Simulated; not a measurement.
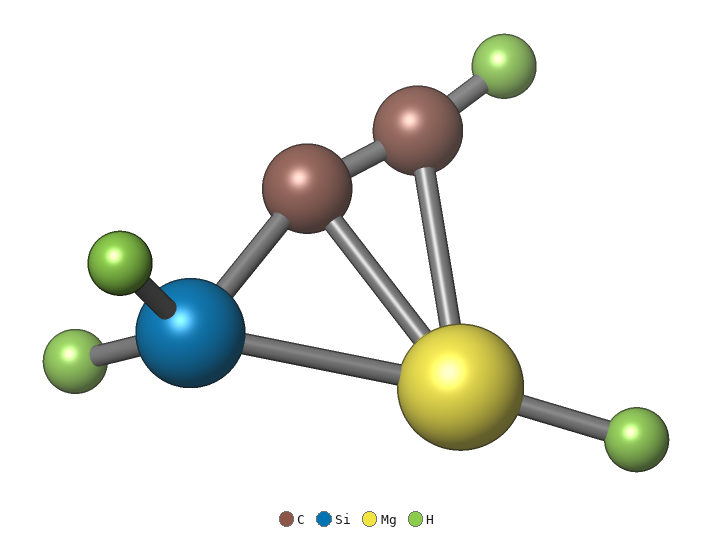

The geometry was computed by an optimisation with PBE0-D4/def2-TZVP. No frequency run is at hand to confirm it as a minimum. Method: RKS PBE0-D4/def2-TZVP.

**Estimate the dispersion correction.**

−14.0 kJ/mol.

**Give the dipole moment at this level.**

0.84 D.

Time and hardware: the PBE0-D4/def2-TZVP run behind this (8 atoms in its input) took 49 s of wall time on 2 threads of Intel Xeon Platinum 8175M. The host was shared, and the program was a development build.
